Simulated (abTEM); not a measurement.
# Diffracted beams against thickness: V₃Au along [001]

V₃Au (space group Pm3̄m, No. 221), with a = 3.883 Å. A parallel beam of 300 keV electrons enters along [001]; the intensities behind ever thicker crystals come from a multislice simulation (abTEM), averaged over 3 snapshots of vibrating atoms. Each diffracted beam stands for itself alone; its equivalents by symmetry are as strong.

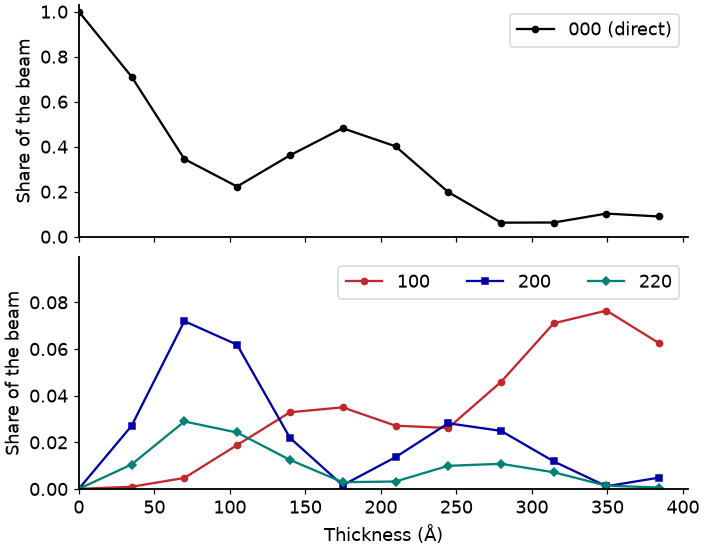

The direct beam falls to 22 % near 105 Å and is back at 48 % near 175 Å. This swing comes from repeated scattering: what leaves the direct beam returns to it further down. The strongest diffracted beam, 100, reaches 7.6 % at 349 Å. The potential includes the change by bonding. With free atoms instead, the largest difference among the thicknesses shown is on 000 at 384 Å: 17.9 instead of 8.9 %. The structure is taken as given: this run doesn't tell whether it is the form that the compound takes at room conditions.

Run time: 46 s on 1 thread of Arm Neoverse N1, shared host (abTEM, diffraction pattern, V3Au).
